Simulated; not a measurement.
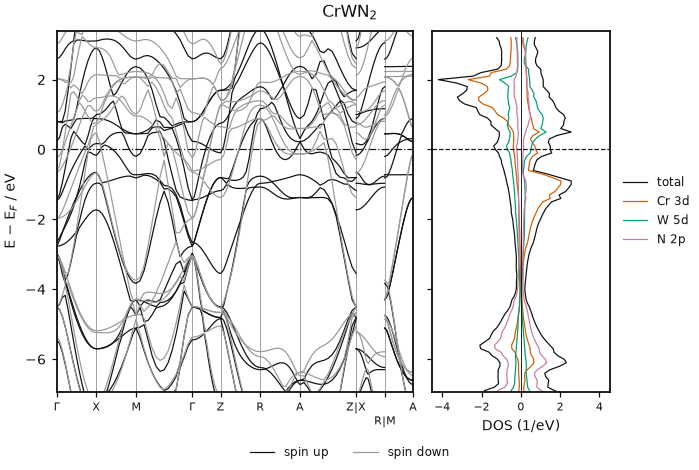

Band structure and density of states. Energies are counted from the Fermi level. The partial curves are projected on Löwdin-orthogonalised atomic shells. Spin-down states are drawn negative.

Structure: CrWN2, space group P4/mmm (No. 123), 4 atoms in the cell.

Method: DFT PBE, scalar-relativistic, plane waves, PAW, spin-polarised, 16×16×12 k mesh, 420 eV cutoff, Gaussian smearing of 0.1 eV.

Is there a gap at the Fermi level?

A metal: 3 spin-up and 6 spin-down bands cross the Fermi level along this path.

On which lines of the path do bands cross the Fermi level?

Bands cross the Fermi level on every line of the path.

Is the cell magnetic? Give the net moment.

The two spin channels differ: the cell has a net moment of 2.0 μB, with spin up in the majority.

The structure is an invented one, so it need not be a known or stable phase. Spin-orbit coupling is left out, which matters for W.

Timing: a run of the calculation behind this (4 atoms in its input, 2 SCF iterations) took 98 s of wall time on one thread of Arm Neoverse V2, with a peak memory of 0.73 GiB. The host was shared, and the program was a development build.
